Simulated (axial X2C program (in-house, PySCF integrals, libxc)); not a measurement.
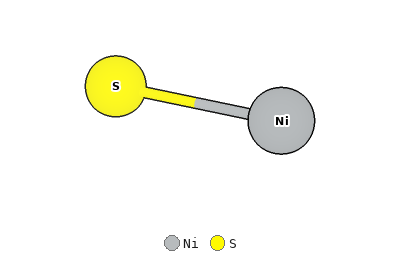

Figure 1. The molecule at the reference distance of 2.014 Å.

NiS⁻: relativistic diatomic calculation

NiS⁻, single determinant with M_S = 1/2 and |Λ| = 1. Computed at this level: PBE, spin-free X2C-1e, Ni dyall-av4z, S dyall-av4z (cores contracted) (axial X2C program (in-house, PySCF integrals, libxc)).

Input:
```
{"zs": [28, 16], "q": -1, "bas": ["dyall-av4z", "dyall-av4z"], "levels": ["PBE0", "HF", "PBE", "B3LYP"], "cc": false, "r0": 1.95, "npts": 10, "nst": 2, "ntry": 6}
```

The line is the task of a batch: nuclear charges, charge, bases, the levels to run, a first guess of the distance and further settings. This report covers PBE without spin-orbit coupling. The log is that of the reference distance 2.014 Å.

The run was one of a batch that the task file lists, launched with:
```bash
python <driver script> task.json out
```

Output:
```
spin-free X2C-1e  PBE
basis functions 236  fitting functions 1109  grid points 5078
iter        total energy     max residual
   1      -1919.637211379     8.98e-02
   2      -1919.637531687     3.17e-02
   3      -1919.645024480     2.76e-02
   4      -1919.649489619     3.16e-02
   5      -1919.650779440     7.51e-03
   6      -1919.651049232     6.88e-04
   7      -1919.651067374     6.69e-04
   8      -1919.651075995     3.56e-04
   9      -1919.651081133     3.74e-04
  10      -1919.651084805     2.43e-04
  11      -1919.651086253     9.93e-05
  12      -1919.651086555     4.74e-05
  13      -1919.651086608     2.71e-05
  14      -1919.651086618     6.10e-06
converged
one-electron -2908.51716290  Coulomb 960.64028021  exact exchange 0.00000000  xc functional -89.48591718  nuclear repulsion 117.71171325
```

The points of the curve:

```tsv
R (Å)	E (hartree)	dipole (D; origin at the first atom, positive when the second is positive)	highest filled (eV)	lowest empty (eV)
1.893	−1919.648058	−6.23	1.27	1.27
1.954	−1919.650963	−6.55	1.24	1.24
2.014	−1919.651087	−6.87	1.21	1.21
2.084	−1919.648648	−7.25	1.18	1.18
2.155	−1919.644237	−7.62	1.13	1.13
```

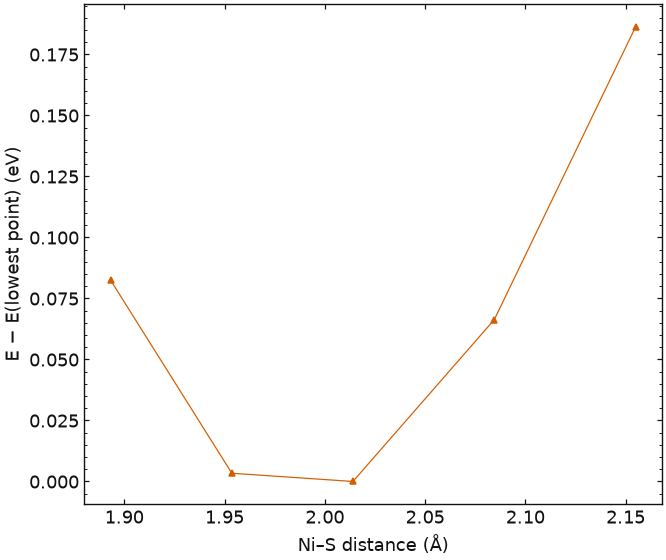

Figure 2. Energy at 5 bond lengths, for one set of occupations held fixed; the line joins the points. A polynomial of degree 3 through 5 points gives rₑ = 1.986 Å, ωₑ = 482.3 cm⁻¹ and Bₑ = 0.2074 cm⁻¹. The minimum lies 3.69 eV below Ni + S⁻, each computed as one determinant at the same level.

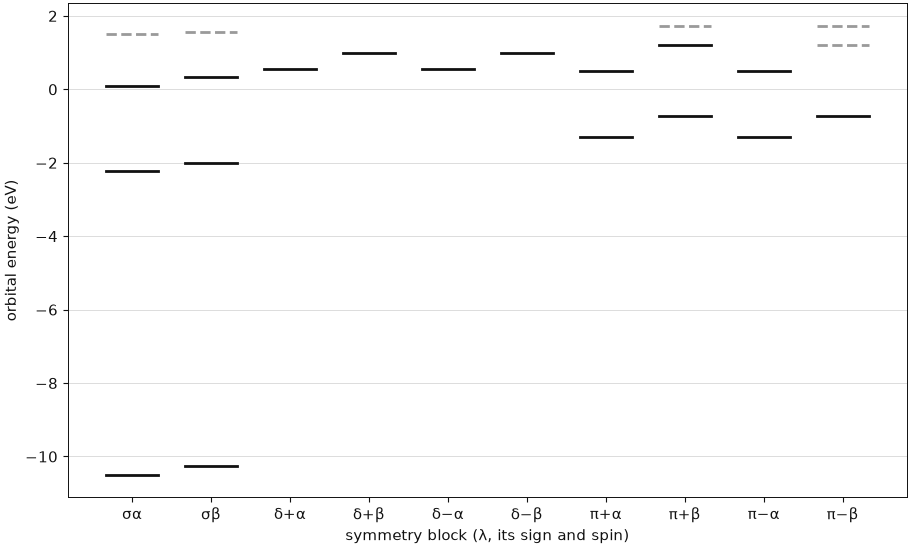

Figure 3. Orbital energies near the frontier at 2.01 Å, filled (solid) and empty (dashed); a label such as π−α means λ = −1 and α spin. The highest filled orbital (π+β; 57 % Ni d, 29 % S p) lies at 1.21 eV, the lowest empty one (π−β; 57 % Ni d, 29 % S p) at 1.21 eV. A filled level above zero is held only by the finite basis .

Summary:

```tsv
quantity	value
outcome	converged; a filled level lies above zero
bond length rₑ	1.986 Å
ωₑ	482.3 cm⁻¹
energy at the minimum	−1919.65133 hartree
depth below the fragments	3.69 eV
largest ⟨S²⟩ along the curve	0.78
hardware	1 thread of Arm Neoverse N1, 90 GiB of memory available, shared host
wall time	14 s
peak memory	0.5 GiB
```

Notes:

The highest filled level (PBE, up to 1.27 eV) lies above zero. That is common for anions, where the functional's self-interaction leaves the outer electrons unbound; only the finite basis holds them, so such levels depend on it. Limits: 5 of the 10 points asked for were kept; the highest filled and lowest empty levels coincide, as for a half-filled degenerate pair.
